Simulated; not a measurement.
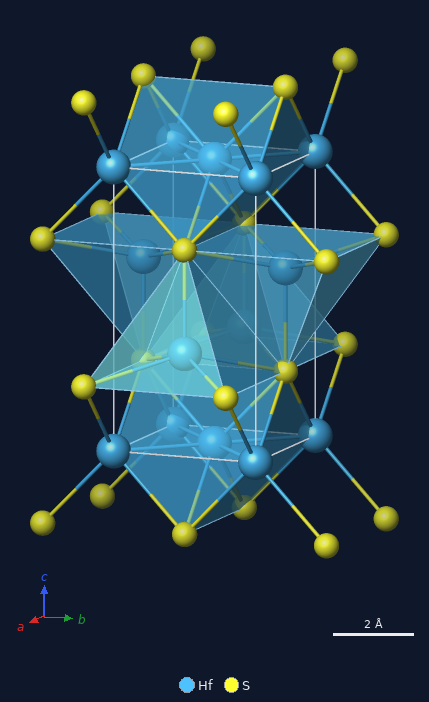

*The structure (polyhedral view of the cell of the calculation, seen slightly off an axis; polyhedra are completed across the faces of the cell).*

Single-point calculation, with input and output: Hf2S

- system: Hf2S (6 atoms in the cell)
- method: DFT, PBE, dispersion d3bjatm, plane waves, PAW, no spin polarisation

The structure was made by swapping elements on the sites of another compound; it need not be a known phase.

Input file:
```yaml
crystal:
  lattice:
    - [3.8615511469, 0.0, 0.0]
    - [0.0, 3.8615511469, 0.0]
    - [0.0, 0.0, 7.2559253483]
  atoms:
    - { symbol: Hf, position: [0.0, 0.0, 0.0] }
    - { symbol: Hf, position: [0.5, 0.5, 0.0] }
    - { symbol: Hf, position: [0.0, 0.5, 0.3626782953] }
    - { symbol: Hf, position: [0.5, 0.0, 0.6373217047] }
    - { symbol: S, position: [0.0, 0.5, 0.726529237] }
    - { symbol: S, position: [0.5, 0.0, 0.273470763] }
basis:
  ecutwfc: 420
kpoints:
  mp_grid: { grid: [10, 10, 6] }
hamiltonian:
  xc: pbe
  dispersion: d3bjatm
scf:
  occupations: { method: gaussian, width: 0.1 }
output:
  forces: true
  eigenvalues: true
  stress: true
```

Hardware: 1 thread of Intel Xeon @ 2.90GHz (Ice Lake), 192 GiB of memory available, shared host.

Launch command:
```bash
dft run input.yaml --threads 1 --pin off --max-ram 2560MiB --backend cpu --events-out ev --progress --plain --runs-dir out
```

Log:
```
Engine: dft, x86_64-unknown-linux-gnu
Pseudopotentials: kind: paw
Pseudopotential: Hf, paw, valence charge 26, recommended cutoff 420 eV (normal), Hf.paw
Pseudopotential: S, paw, valence charge 6, recommended cutoff 420 eV (normal), S.paw
Functional definition: PBE
  parameter kappa = 0.804
  parameter beta = 0.06672455060314922
  exchange = pbe_x(kappa = kappa, mu = beta*pi^2/3)
  correlation = pbe_c(beta = beta)
Crystal: 6 atoms, lattice volume = 108.197 Å³
Basis set: ecut = 420 eV, 2137 PW (Γ), exchange–correlation on 54×54×100 points (8 copies of the dense FFT grid, shifted against one another)
Bands: 70, of which v1, the nominal top of the filled ones, is band 58 counted from 1 (57 counted from 0)
Symmetry: 16 space group operations
Space group: P4/nmm (ITA 129), of the structure as read, at distance tolerance 4.8e-5 Å
k-points: 84 of 600
Non-local potential: Hf, projectors of the file, l = 0: 3, l = 1: 2, l = 2: 2, l = 3: 3
Non-local potential: S, projectors of the file, l = 0: 2, l = 1: 2, l = 2: 2
PAW form: soft (Blöchl's): semilocal exchange-correlation on the pseudo side does not see the compensation charge
PAW one-centre angular grid: Hf, 590 points (default); XC on 64 Gauss nodes
PAW one-centre angular grid: S, 110 points (default); XC on 64 Gauss nodes
Initial density: superposition of atomic densities (neutral atoms: chi_scale 0, normalization atom), corrected by the library's trained network
Initial wavefunctions: pseudopotential atomic-orbital guess
Functional: x = pbe(κ = 0.804, μ = 0.2195149727645171), c = pbe(β = 0.06672455060314922)
SCF iter   1: F=—  HF=-64695.671402 eV  |F-HF|=—  |Δ(HF+E_count)|=         —  Δρ=5.37e-3  dr2=6.87e-2  ethr=1.77e-3  ⟨swp⟩=5.2  Hψ=18916  notcnv=0  defer=12
preconditioner: auto → Kerker (q_TF=auto, 2.760 Å⁻¹)  [metal: Δε(μ)=0.004 eV  Ē_g=16.991 eV  σ=0.100 eV  W_gap=0.02  n_scr=38 (ndim 8)  ℏωp=37.1 eV  f_vac=0.000  D(μ)=3.62/eV (n_scr^D=36)]
SCF iter   2: F=—  HF=-64695.663420 eV  |F-HF|=—  |Δ(HF+E_count)|=   7.98e-3  Δρ=2.99e-3  dr2=1.82e-2  ethr=5.92e-5  ⟨swp⟩=1.0  Hψ=6807  notcnv=0  defer=16
SCF iter   3: F=—  HF=-64695.661297 eV  |F-HF|=—  |Δ(HF+E_count)|=   2.12e-3  Δρ=7.35e-4  dr2=1.29e-3  ethr=1.57e-5  ⟨swp⟩=2.0  Hψ=8418  notcnv=0  defer=16
SCF iter   4: F=—  HF=-64695.660750 eV  |F-HF|=—  |Δ(HF+E_count)|=   5.47e-4  Δρ=4.85e-4  dr2=2.96e-4  ethr=1.11e-6  ⟨swp⟩=2.0  Hψ=10198  notcnv=0  defer=16
SCF iter   5: F=—  HF=-64695.660687 eV  |F-HF|=—  |Δ(HF+E_count)|=   6.31e-5  Δρ=1.39e-4  dr2=2.50e-5  ethr=2.55e-7  ⟨swp⟩=2.0  Hψ=10183  notcnv=0  defer=16
SCF iter   6: F=—  HF=-64695.660724 eV  |F-HF|=—  |Δ(HF+E_count)|=   3.69e-5  Δρ=3.95e-5  dr2=3.16e-6  ethr=2.16e-8  ⟨swp⟩=2.0  Hψ=10178  notcnv=0  defer=16
SCF iter   7: F=—  HF=-64695.660724 eV  |F-HF|=—  |Δ(HF+E_count)|=   1.29e-8  Δρ=2.75e-5  dr2=1.61e-6  ethr=2.72e-9  ⟨swp⟩=2.8  Hψ=10681  notcnv=0  defer=16
SCF iter   8: F=-64695.660722 eV  HF=-64695.660722 eV  |F-HF|=3.08e-8  |Δ(HF+E_count)|=   1.36e-6  Δρ=1.14e-5  dr2=9.92e-8  ethr=8.62e-11  ⟨swp⟩=9.2  Hψ=33838  notcnv=0
SCF 1 converged in 8 iterations: F = -64695.660722 eV  dr2 = 9.92e-8
  greatest PAW one-centre occupation: 0.998 electrons in one spin orbital (limit 2), on the Hf atom at site 3 (counted from 0), in its partial waves of l = 3
```

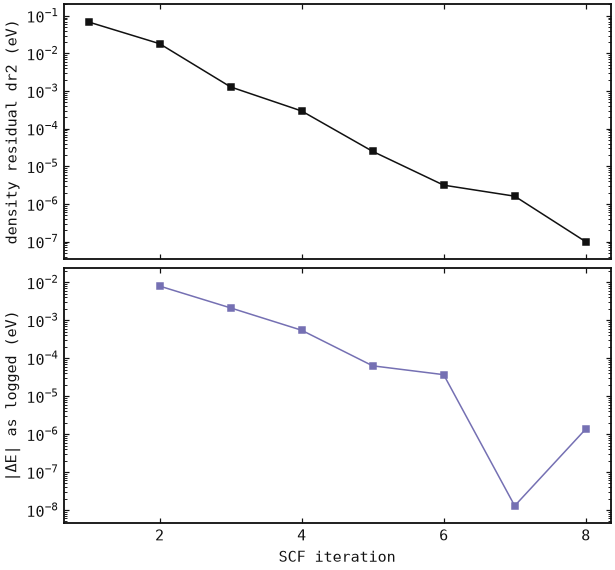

*Convergence of the self-consistent field: density residual dr2 and size of the energy change against the SCF iteration.*

The residual falls at every step.

```
SCF converged after 8 iterations
Free energy (F): -64695.660722 eV
Harris-Foulkes:  -64695.660722 eV  (|F-HF|=3.08e-8)
Internal energy: -64695.643109 eV  (E = F + TS)
E sigma→0 (E₀):  -64695.651915 eV
Entropy (-TS):   -0.017613 eV (-2.936 meV/atom)
Fermi energy:    20.179045 eV
--- Per-component energies (eV) ---
  E_band       = 275.568521
  E_kinetic    = 1925.544882
  E_local      = -22058.897046  (includes V_loc(G=0)·N_el)
  E_nonlocal   = -4922.246415
  E_hartree    = 10448.327536
  E_xc         = -1399.915416
  E_vxc        = -1247.901203  (∫ρ·V_xc dr)
  E_paw        = -28910.529439  (= ΣΔE_a)
  E_vpaw       = 5682.438440  (= ΣTr[D̂ρ^β])
  E_aug_tail   = -0.000002  (compensation charges beyond the density's cutoff)
  E_ewald      = -19775.255397
  E_disp       = -2.671811  (pairwise vdW)
  E_smearing   = -0.017613  (= −TS)
  E_closure    = -0.000000  (closes the sum)
  Σ components = -64695.660722   (vs F -64695.660722, Δ=0.00e0)
--- Forces (eV/Å), atoms counted from 1 ---
  atom   1  Hf     0.00000000     0.00000000     0.00000000
  atom   2  Hf     0.00000000     0.00000000    -0.00000000
  atom   3  Hf     0.00000000     0.00000000     0.00949452
  atom   4  Hf     0.00000000     0.00000000    -0.00949452
  atom   5  S      0.00000000     0.00000000    -0.01190159
  atom   6  S      0.00000000     0.00000000     0.01190159
  max |Σ_I F_I| component: 0.00e0 eV/Å
--- Stress (GPa, compression-positive) ---
       -3.842107       0.000000       0.000000
        0.000000      -3.842107       0.000000
        0.000000       0.000000      -3.775730
  P = ⅓ Tr σ = -3.8200 GPa (-38.200 kbar)
--- Band table (eV; the first three rows and the last of 84) ---
  k-point 0: bands = ["-42.4718", "-42.4546", "-41.4870", "-41.2314", "-11.2569", "-11.2569", "-11.1300", "-11.1300", "-11.0523", "-11.0117", "-10.8020", "-10.8020", "-10.3711", "-10.0196", "-9.4370", "-9.4370", "4.5184", "5.1918", "7.4738", "7.4738", "7.4772", "7.4772", "7.5502", "7.5615", "7.5769", "7.5798", "7.5927", "7.5934", "7.5934", "7.6006", "7.6006", "7.6039", "8.5967", "8.6016", "8.6020", "8.6020", "8.6067", "8.6457", "8.6457", "8.6787", "8.6946", "8.6946", "8.6962", "8.7286", "8.7286", "8.7317", "12.6220", "14.0264", "14.7302", "14.7302", "15.6462", "15.6462", "16.6081", "16.7971", "17.2007", "18.1275", "19.2205", "19.5673", "20.1555", "20.1555", "20.6378", "21.3656", "21.3940", "21.3940", "21.8761", "22.1808", "23.0056", "24.0302", "24.0302", "24.4762"]
  k-point 1: bands = ["-42.4718", "-42.4546", "-41.4870", "-41.2314", "-11.2550", "-11.2550", "-11.1328", "-11.1328", "-11.0765", "-10.9824", "-10.8011", "-10.8011", "-10.3766", "-10.0196", "-9.4370", "-9.4370", "4.5642", "5.1480", "7.4738", "7.4738", "7.4772", "7.4772", "7.5502", "7.5617", "7.5769", "7.5796", "7.5927", "7.5934", "7.5934", "7.6005", "7.6005", "7.6050", "8.5967", "8.6019", "8.6019", "8.6040", "8.6071", "8.6457", "8.6457", "8.6787", "8.6946", "8.6946", "8.6961", "8.7286", "8.7286", "8.7317", "12.6151", "13.7991", "14.7673", "14.7673", "15.6154", "15.6154", "16.7676", "17.1428", "17.2803", "18.1369", "19.2377", "19.3241", "19.8620", "19.8620", "20.5696", "20.9529", "21.8490", "21.8490", "21.9525", "22.4873", "23.3461", "23.5990", "23.5991", "24.1663"]
  k-point 2: bands = ["-42.4717", "-42.4547", "-41.4870", "-41.2314", "-11.2507", "-11.2507", "-11.1387", "-11.1387", "-11.1014", "-10.9470", "-10.7995", "-10.7995", "-10.3882", "-10.0196", "-9.4370", "-9.4370", "4.6893", "5.0270", "7.4738", "7.4738", "7.4772", "7.4772", "7.5502", "7.5622", "7.5769", "7.5790", "7.5927", "7.5936", "7.5936", "7.6003", "7.6003", "7.6072", "8.5967", "8.6018", "8.6018", "8.6062", "8.6105", "8.6457", "8.6457", "8.6787", "8.6945", "8.6945", "8.6961", "8.7285", "8.7285", "8.7317", "12.6351", "13.3943", "14.8536", "14.8536", "15.5410", "15.5410", "17.1426", "17.4902", "17.7664", "18.1562", "18.8479", "19.3135", "19.5025", "19.5025", "20.4226", "20.4500", "22.0886", "22.3391", "22.5799", "22.5799", "23.2480", "23.2480", "23.7505", "24.0471"]
  k-point 83: bands = ["-42.4607", "-42.4607", "-41.3573", "-41.3573", "-11.3387", "-11.3387", "-11.1620", "-11.1620", "-11.1482", "-11.1482", "-10.8942", "-10.8942", "-10.2056", "-10.2056", "-9.2822", "-9.2822", "5.3214", "5.3214", "7.4776", "7.4776", "7.4864", "7.4864", "7.5690", "7.5690", "7.5781", "7.5781", "7.5845", "7.5845", "7.5998", "7.5998", "7.6038", "7.6038", "8.5744", "8.5744", "8.6113", "8.6113", "8.6171", "8.6171", "8.6476", "8.6476", "8.6902", "8.6902", "8.7068", "8.7068", "8.7821", "8.7821", "13.2900", "13.2900", "14.2485", "14.2485", "14.2642", "14.2642", "17.7456", "17.7456", "18.4654", "18.4654", "18.7289", "18.7289", "21.6937", "21.6937", "22.9905", "22.9905", "23.0951", "23.0951", "23.1663", "23.1663", "23.5016", "23.5016", "24.3793", "24.3793"]
```

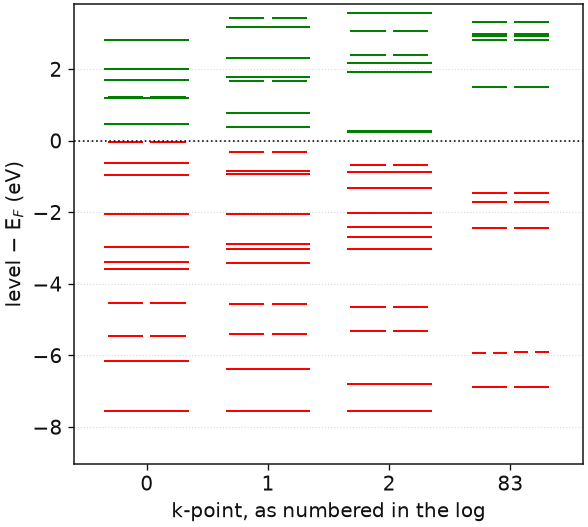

*Kohn–Sham levels near the Fermi level (dotted) at the few k-points that the log prints; levels within 0.02 eV of each other stand side by side.*

The system is metallic on the full mesh.

Results in brief:

```tsv
quantity	value
outcome	converged
space group (tolerance 0.01 Å)	P4/nmm (129)
electrons treated	116
free energy	−64695.6607 eV
Fermi energy	20.179 eV
gap on the k-point mesh	none (metallic)
pressure	−3.82 GPa
largest force (length of the vector)	0.012 eV/Å
wall time	32 s
peak memory	0.73 GiB
```

Remarks:

Settings chosen away from the usual ones: hamiltonian.dispersion set to d3bjatm. Spin–orbit coupling is left out, which matters for Hf.
